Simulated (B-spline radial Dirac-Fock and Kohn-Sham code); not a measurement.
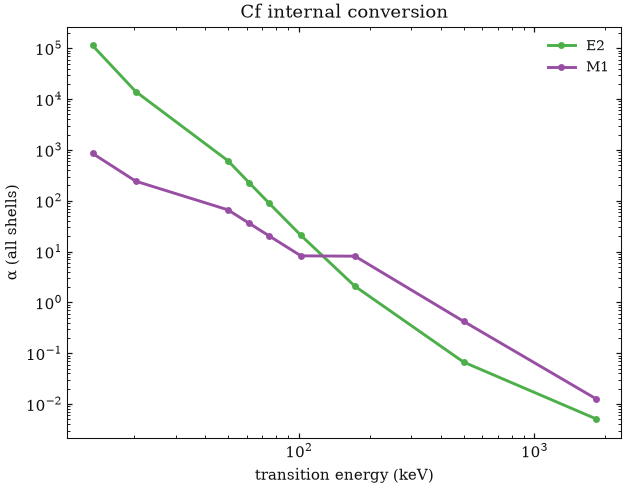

Total internal conversion coefficients against transition energy, at the marked points and joined by straight lines (also across edges). The total sums all shells and leaves out internal pair formation. It refers to californium (Z = 98). The calculation used a Dirac–Hartree–Slater potential of the neutral atom, no hole, surface-current nucleus (a B-spline radial code).

E2 goes from 114000 at 13.3 keV to 0.00510 at 1830 keV; M1 goes from 855 at 13.3 keV to 0.0126 at 1830 keV.
